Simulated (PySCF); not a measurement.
# VH6N2Cl2: ligand-field states

Aim: compute the ligand-field states of VH6N2Cl2 (`[NH3]->[V](<-[NH3])([Cl])[Cl]`).

Computed with PySCF 2.14.0 and routines of our own; the level stands in each step. Atoms count from 0.

## 1. The system as given

11 atoms, charge 0, states of the metal's open shell are computed; geometry from: GFN2-xTB, shaken.

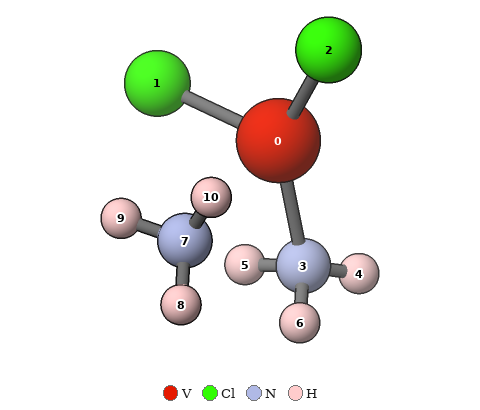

The starting geometry (vanadium red, chlorine green, nitrogen light blue, hydrogen pink); sticks join atoms by distance alone.

## 2. Relaxing the molecule at B3LYP-D3(BJ)/def2-SVP

What the job is given:

```
{"job": {"xc": "B3LYP", "basis": "def2-SVP", "d3": "d3bj", "grid": 1, "maxiter": 40, "kind": "geom"}, "charge": 0, "metal": "V", "open_shell": "d3"}
V      1.058420     0.463080     0.523380
Cl     0.575400     0.060150     2.523810
Cl     2.794430    -0.604610     0.042470
N     -0.365270     1.766200    -0.240560
H     -0.108160     2.702360    -0.497860
H     -0.930550     1.760960     0.584960
H     -0.928150     1.326970    -1.031340
N     -0.501800    -1.621560    -0.482880
H     -1.190530    -1.863090    -1.217040
H     -0.816940    -1.949900     0.418940
H      0.342690    -2.098610    -0.726470
```

Run with:

```console
> OMP_NUM_THREADS=1 python lf_run.py task.json out
```

This one command runs all jobs of the session in turn.

Standard output:

```text
step   0  E = -1977.19706271  max force = 0.047538
step   1  E = -1977.21948694  max force = 0.016748
step   2  E = -1977.22297551  max force = 0.007893
step   3  E = -1977.22383855  max force = 0.002056
step   4  E = -1977.22404158  max force = 0.001337
step   5  E = -1977.22406294  max force = 0.006348
step   6  E = -1977.22447965  max force = 0.002357
step   7  E = -1977.22467045  max force = 0.001663
step   8  E = -1977.22579760  max force = 0.003882
step   9  E = -1977.22660325  max force = 0.005035
step  10  E = -1977.22681545  max force = 0.007019
step  11  E = -1977.22844362  max force = 0.002970
step  12  E = -1977.22931214  max force = 0.002514
step  13  E = -1977.23034548  max force = 0.002101
step  14  E = -1977.23188759  max force = 0.005069
step  15  E = -1977.23243617  max force = 0.004661
step  16  E = -1977.23289024  max force = 0.001688
step  17  E = -1977.23338777  max force = 0.001288
step  18  E = -1977.23349629  max force = 0.004687
step  19  E = -1977.23388616  max force = 0.003203
step  20  E = -1977.23443812  max force = 0.002137
step  21  E = -1977.23474460  max force = 0.001863
step  22  E = -1977.23488553  max force = 0.001092
step  23  E = -1977.23491472  max force = 0.000726
step  24  E = -1977.23497245  max force = 0.000518
step  25  E = -1977.23517095  max force = 0.001369
step  26  E = -1977.23533071  max force = 0.001797
step  27  E = -1977.23552007  max force = 0.001697
step  28  E = -1977.23566624  max force = 0.000981
step  29  E = -1977.23571709  max force = 0.000425
step  30  E = -1977.23570256  max force = 0.000382
step  31  E = -1977.23571367  max force = 0.000312
step  32  E = -1977.23571557  max force = 0.000247
optimisation converged
```

Run time: 14 min. Hardware: 1 thread of Arm Neoverse V2, shared host; peak memory 0.67 GiB.

The steps of the relaxation:

| step | energy from step 0 (eV) | largest force component (eV/Å) |
| --- | --- | --- |
| 0 | 0.0000 | 2.4445 |
| 1 | -0.6102 | 0.8612 |
| 2 | -0.7051 | 0.4059 |
| 3 | -0.7286 | 0.1057 |
| 4 | -0.7341 | 0.0688 |
| 5 | -0.7347 | 0.3264 |
| 6 | -0.7461 | 0.1212 |
| 7 | -0.7512 | 0.0855 |
| 8 | -0.7819 | 0.1996 |
| 9 | -0.8038 | 0.2589 |
| 10 | -0.8096 | 0.3609 |
| 11 | -0.8539 | 0.1527 |
| 12 | -0.8776 | 0.1293 |
| 13 | -0.9057 | 0.1080 |
| 14 | -0.9476 | 0.2607 |
| 15 | -0.9626 | 0.2397 |
| 16 | -0.9749 | 0.0868 |
| 17 | -0.9885 | 0.0662 |
| 18 | -0.9914 | 0.2410 |
| 19 | -1.0020 | 0.1647 |
| 20 | -1.0170 | 0.1099 |
| 21 | -1.0254 | 0.0958 |
| 22 | -1.0292 | 0.0562 |
| 23 | -1.0300 | 0.0373 |
| 24 | -1.0316 | 0.0266 |
| 25 | -1.0370 | 0.0704 |
| 26 | -1.0413 | 0.0924 |
| 27 | -1.0465 | 0.0873 |
| 28 | -1.0505 | 0.0504 |
| 29 | -1.0518 | 0.0219 |
| 30 | -1.0514 | 0.0196 |
| 31 | -1.0517 | 0.0160 |
| 32 | -1.0518 | 0.0127 |

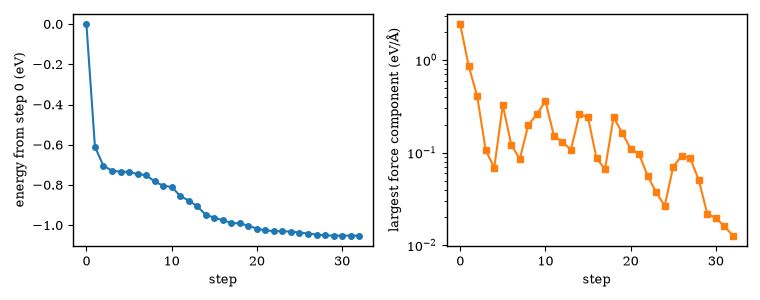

Energy and largest force along the relaxation.

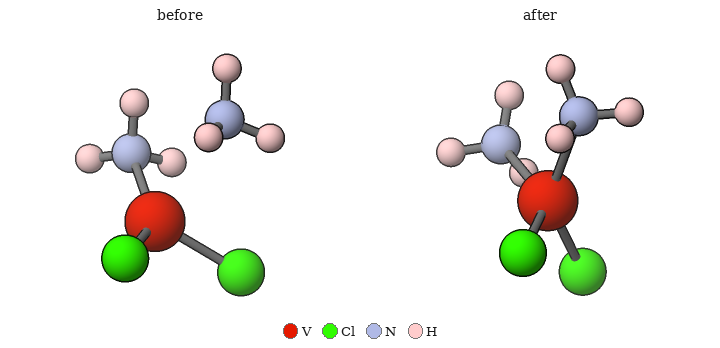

The geometry before (left) and after (right).

Distances of close pairs at the start and the end, largest changes first:

| bond | before (Å) | after (Å) | change (Å) |
| --- | --- | --- | --- |
| V0–N7 | 2.792 | 2.274 | -0.517 |
| V0–Cl1 | 2.097 | 2.354 | +0.257 |
| V0–Cl2 | 2.094 | 2.349 | +0.255 |
| V0–N3 | 2.076 | 2.271 | +0.195 |
| N3–H6 | 1.065 | 1.021 | -0.044 |
| N7–H10 | 1.000 | 1.030 | +0.029 |
| N3–H5 | 1.001 | 1.030 | +0.029 |
| N3–H4 | 1.004 | 1.023 | +0.019 |

The final coordinates are the input of the step that follows.

```csv
at the end point,value
point group (found at 0.08 Å tolerance),C2
"rotational constants (GHz, main isotopes)","2.278, 1.284, 0.966"
dipole moment (D),9.54
⟨S²⟩,3.756
```

## 3. Ligand-field states: state-averaged CASSCF

What the job is given:

```
{"job": {"kind": "lf", "basis": {"metal": "x2c-TZVPall", "ligand": "x2c-SVPall"}, "nevpt": true, "tol": 5}, "charge": 0, "metal": "V", "open_shell": "d3"}
V      0.000000     0.000000     0.000000
Cl     1.260272     1.836767     0.762146
Cl     1.248699    -1.820303    -0.804409
N     -1.428970     1.639517    -0.653952
H     -1.382308     1.857054    -1.652802
H     -0.910357     2.384667    -0.168421
H     -2.412633     1.689304    -0.384009
N     -1.441351    -1.648630     0.614096
H     -2.423066    -1.678639     0.334311
H     -1.405839    -1.897992     1.605854
H     -0.927450    -2.383952     0.109028
```

Method: state-averaged CASSCF of the metal d shell, SC-NEVPT2 on the averaged canonical orbitals, state-interaction spin-orbit coupling.

Standard output:

```text
basis functions 142, electrons 77, active (3e, 5o)
stage 1: DIIS on the effective Fock matrix, level shift 0.30
cycle   1  E = -1981.9963721405  dE = -1.982e+03  max|g| = 1.416e-01
cycle   2  E = -1982.1024119052  dE = -1.060e-01  max|g| = 1.251e-01
cycle   3  E = -1982.1282238759  dE = -2.581e-02  max|g| = 4.409e-02
cycle   4  E = -1982.1400294902  dE = -1.181e-02  max|g| = 2.947e-02
cycle   5  E = -1982.1432893228  dE = -3.260e-03  max|g| = 2.279e-02
cycle   6  E = -1982.1454096740  dE = -2.120e-03  max|g| = 9.135e-03
cycle   7  E = -1982.1460923089  dE = -6.826e-04  max|g| = 7.400e-03
cycle   8  E = -1982.1463032207  dE = -2.109e-04  max|g| = 4.256e-03
cycle   9  E = -1982.1463643233  dE = -6.110e-05  max|g| = 3.409e-03
cycle  10  E = -1982.1463812913  dE = -1.697e-05  max|g| = 2.383e-03
cycle  11  E = -1982.1463866485  dE = -5.357e-06  max|g| = 1.761e-03
...
cycle  32  E = -1982.1463909703  dE = -1.969e-10  max|g| = 3.542e-05
cycle  33  E = -1982.1463909705  dE = -2.090e-10  max|g| = 3.149e-05
cycle  34  E = -1982.1463909706  dE = -1.887e-10  max|g| = 2.881e-05
cycle  35  E = -1982.1463909709  dE = -2.278e-10  max|g| = 2.293e-05
cycle  36  E = -1982.1463909711  dE = -1.774e-10  max|g| = 1.921e-05
cycle  37  E = -1982.1463909712  dE = -1.096e-10  max|g| = 1.732e-05
cycle  38  E = -1982.1463909712  dE = -5.207e-11  max|g| = 1.540e-05
cycle  39  E = -1982.1463909713  dE = -4.866e-11  max|g| = 1.435e-05
cycle  40  E = -1982.1463909713  dE = -3.706e-11  max|g| = 1.369e-05
stage 2: quasi-Newton rotations from the point of smallest gradient
cycle  42  E = -1982.1463909715  dE = -1.514e-10  max|g| = 2.667e-06
converged average energy = -1982.1463909715

 mult deg   label        CASSCF/cm-1   NEVPT2/cm-1
   4   1   4F                  0.0           0.0
   4   1   4F               2030.1        2656.7
   4   1   4F               2712.6        3860.6
   4   1   4F               5981.4        6712.2
   4   1   4F               8371.0        9647.7
   4   1   4F               9643.1       11451.6
   2   1   2G              13840.8       11937.3
   4   1   4F              10224.7       12205.0
   2   1   2G              14403.4       12887.8
   2   1   2G              15063.2       13644.6
   2   1   2G              15359.7       13799.0
   2   1   2G              15940.8       14551.1
   4   1   4P              15962.1       14843.2
   2   1   2G              16404.5       15302.7
   2   1   2G              16512.4       15645.3
   2   1   2G              17082.7       15942.2
   2   1   2P              18779.4       16675.2
   2   1   2G              18007.0       17379.2
   2   1   2P              19505.0       17931.8
   2   1   2H              20469.6       19198.6
   2   1   2D              20925.4       19577.0
   2   1   2P              21295.0       19937.1
   2   1   2H              21425.3       20583.5
   2   1   2D              22586.4       20822.4
   4   1   4P              21889.3       21340.7
   2   1   2H              23043.4       22245.5
   4   1   4P              23617.0       22862.0
   2   1   2H              24565.2       23551.0
   2   1   2H              24644.9       23796.7
   2   1   2H              25271.8       24364.8
   2   1   2P              26170.0       25476.6
   2   1   2D              26193.3       25498.6
   2   1   2H              27115.2       26585.4
   2   1   2H              27137.5       26844.0
   2   1   2H              27954.6       27489.6
   2   1   2D              31286.9       30296.8
   2   1   2H              31717.1       31017.1
   2   1   2H              32209.6       31233.0
   2   1   2F              36553.4       33264.4
   2   1   2F              36493.4       33315.7
   2   1   2F              37046.9       33868.1
   2   1   2F              37429.0       34389.3
   2   1   2F              38720.4       35942.1
   2   1   2F              39438.7       36445.4
   2   1   2F              39740.0       37081.0
   2   1   2D              51802.3       45054.8
   2   1   2D              54693.3       48506.7
   2   1   2D              55529.0       49488.4
   2   1   2D              59218.4       52568.1
   2   1   2D              63023.1       57136.7

spin-orbit levels / cm-1
      0.00  x2  4F 1.00
      7.46  x2  4F 1.00
   2656.35  x2  4F 0.99
   2671.80  x2  4F 1.00
   3873.25  x2  4F 1.00
   3884.08  x2  4F 0.99
   6718.69  x2  4F 1.00
   6723.17  x2  4F 1.00
   9649.47  x2  4F 0.99
   9662.55  x2  4F 1.00
  11434.50  x2  4F 0.96 4F 0.03
  11462.42  x2  4F 0.99
  11947.74  x2  2G 0.99
  12223.64  x2  4F 0.99
  12244.04  x2  4F 0.96 4F 0.03
  12899.11  x2  2G 0.99
  13600.04  x2  2G 0.80 2G 0.19
  13865.83  x2  2G 0.79 2G 0.19
  14549.19  x2  2G 0.93 4P 0.05
  14846.46  x2  4P 0.99
  14873.55  x2  4P 0.94 2G 0.05
  15305.64  x2  2G 0.91 2G 0.08
  15681.15  x2  2G 0.88 2G 0.07 2G 0.04
  15972.28  x2  2G 0.94 2G 0.04
  16699.01  x2  2P 0.98
  17390.93  x2  2G 0.98
  17955.47  x2  2P 0.98
  19210.61  x2  2H 0.99
  19591.67  x2  2D 0.96
  19955.78  x2  2P 0.96
```

It took 11 s on 1 thread of Arm Neoverse V2, shared host; peak memory 0.45 GiB.

Key values:

```
             quantity     value
spin-orbit constant ζ  158 cm⁻¹
```

Powder susceptibility:

```
T (K)  χT (cm³ K/mol)  μ(eff)
    2           1.255    3.17
    5           1.512    3.48
   10           1.647    3.63
   20           1.703    3.69
   30           1.720    3.71
   50           1.735    3.73
   75           1.747    3.74
  100           1.758    3.75
  150           1.778    3.77
  200           1.797    3.79
  250           1.816    3.81
  300           1.835    3.83
```

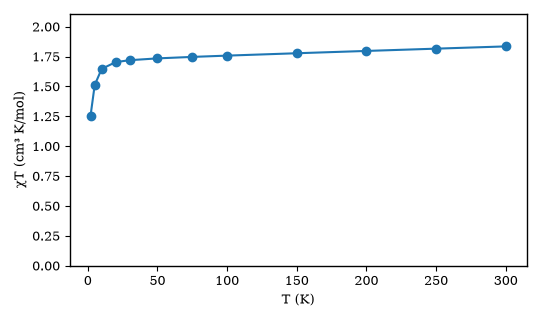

χT against temperature.

Orbitals, density, ELF and potential are computed afterwards from the orbital file.

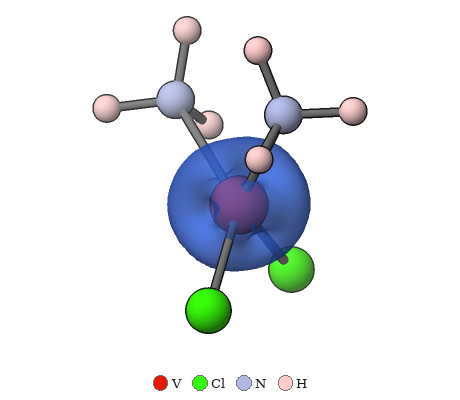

Spin density at ±0.2 e/Å³ (alpha excess blue, beta excess red).

In these pictures sticks join atoms by distance alone, so bonds to metals can be missing or extra.

## 4. Ligand-field states: state-averaged CASSCF (cycles 2)

Settings changed since step 3:

```diff
@@ -1,2 +1,2 @@
-{"job": {"kind": "lf", "basis": {"metal": "x2c-TZVPall", "ligand": "x2c-SVPall"}, "nevpt": true, "tol": 5}, "charge": 0, "metal": "V", "open_shell": "d3"}
+{"job": {"kind": "lf", "basis": {"metal": "x2c-TZVPall", "ligand": "x2c-SVPall"}, "nevpt": true, "tol": 5, "max_cycle": 2}, "charge": 0, "metal": "V", "open_shell": "d3"}
 V      0.000000     0.000000     0.000000
```

Method: state-averaged CASSCF of the metal d shell, SC-NEVPT2 on the averaged canonical orbitals, state-interaction spin-orbit coupling.

Standard output:

```text
basis functions 142, electrons 77, active (3e, 5o)
stage 1: DIIS on the effective Fock matrix, level shift 0.30
cycle   1  E = -1981.9963721405  dE = -1.982e+03  max|g| = 1.416e-01
cycle   2  E = -1982.1024119052  dE = -1.060e-01  max|g| = 1.251e-01
not converged, last average energy = -1982.1024119052

 mult deg   label        CASSCF/cm-1   NEVPT2/cm-1
   4   1   4F                  0.0           0.0
   4   1   4F                338.5        1206.0
   4   1   4F               -227.6        2913.0
   4   1   4F               3650.0        4906.0
   4   1   4F               6171.0        7240.8
   4   1   4F               5666.9        8287.9
   4   1   4F               4884.4        8774.2
   2   1   2G              12574.2       11261.1
   2   1   2G              12186.9       11529.1
   2   1   2G              12978.2       12390.1
   2   1   2G              13945.7       12474.9
   4   1   4P              13310.0       12509.6
   2   1   2G              13048.9       13133.2
   2   1   2G              14551.6       13358.7
   2   1   2G              13111.2       13475.2
   2   1   2G              13775.8       13925.6
   2   1   2G              14356.3       14205.5
   2   1   2H              15992.0       14584.9
   2   1   2H              16180.7       14898.9
   2   1   2H              18161.1       15422.3
   2   1   2H              16985.7       15756.0
   2   1   2H              17534.5       16223.0
   2   1   2H              17161.9       17210.6
   4   1   4P              17912.2       17732.9
   2   1   2H              18938.6       17826.3
   4   1   4P              17038.9       18170.1
   2   1   2H              20930.4       18845.2
   2   1   2H              19655.0       19758.1
   2   1   2H              20874.9       20192.7
   2   1   2H              20983.9       20340.5
   2   1   2H              20832.8       20491.4
   2   1   2H              21640.7       21204.3
   2   1   2H              21890.0       22049.2
   2   1   2H              22249.8       22215.9
   2   1   2H              23114.6       23205.6
   2   1   2D              25765.4       25557.4
   2   1   2H              25833.3       25708.0
   2   1   2H              26355.2       26069.0
   2   1   2F              30654.7       27951.1
   2   1   2F              31400.6       28301.0
   2   1   2F              31584.1       28314.9
   2   1   2F              31519.5       28481.4
   2   1   2F              32305.5       30484.2
   2   1   2F              33117.8       30950.8
   2   1   2F              32973.0       31061.5
   2   1   2D              45262.1       38823.8
   2   1   2D              47188.2       41297.0
   2   1   2D              47292.4       41298.7
   2   1   2D              51458.0       45131.1
   2   1   2D              54178.6       48681.3

spin-orbit levels / cm-1
      0.00  x2  4F 0.99
     13.36  x2  4F 1.00
   1220.72  x2  4F 0.99
   1238.97  x2  4F 0.99
   2930.50  x2  4F 1.00
   2938.30  x2  4F 0.99
   4921.92  x2  4F 1.00
   4926.02  x2  4F 1.00
   7244.36  x2  4F 0.98
   7258.25  x2  4F 0.99
   8295.55  x2  4F 0.95 4F 0.04
   8310.47  x2  4F 0.99
   8805.61  x2  4F 0.99
   8820.94  x2  4F 0.95 4F 0.04
  11259.38  x2  2G 0.93 2G 0.07
  11567.88  x2  2G 0.92 2G 0.07
  12381.70  x2  2G 0.69 2G 0.21 4P 0.08
  12441.91  x2  2G 0.38 4P 0.34 2G 0.28
  12523.63  x2  4P 0.99
  12587.69  x2  4P 0.57 2G 0.40
  13140.11  x2  2G 0.93 2G 0.04
  13395.32  x2  2G 0.92 2G 0.05
  13505.82  x2  2G 0.88 2G 0.04 2G 0.04
  13945.23  x2  2G 0.93
  14235.40  x2  2G 0.93
  14616.45  x2  2H 0.96
  14931.70  x2  2H 0.96
  15440.20  x2  2H 0.96
  15797.54  x2  2H 0.95 2H 0.03
  16249.91  x2  2H 0.98
```

It took 4.2 s on 1 thread of Arm Neoverse V2, shared host; peak memory 0.45 GiB.

**What went wrong.** The run did not converge. Numbers from the part that failed are no properties of the molecule.

## 5. Outcome

| quantity | value |
| --- | --- |
| point group | C2 |
| rotational constants (main isotopes) | 2.28, 1.28, 0.97 GHz |
| spin-orbit constant ζ (step 3, state-averaged CASSCF) | 158 cm⁻¹ |
| ground multiplicity, μ(eff) at 300 K (step 3, 4 donors at 2.27 to 2.35 Å) | 4, 3.83 μB |
| runs | 1 failed, 0 ended on unsound input |

**Reading.** The optimisation took 32 steps and gained 1.052 eV; among the bonded pairs, V0–N7 changed most, from 2.792 to 2.274 Å. In step 3, χT goes from 1.26 at 2 K to 1.84 cm³ K/mol at 300 K, as higher levels fill or mix in.
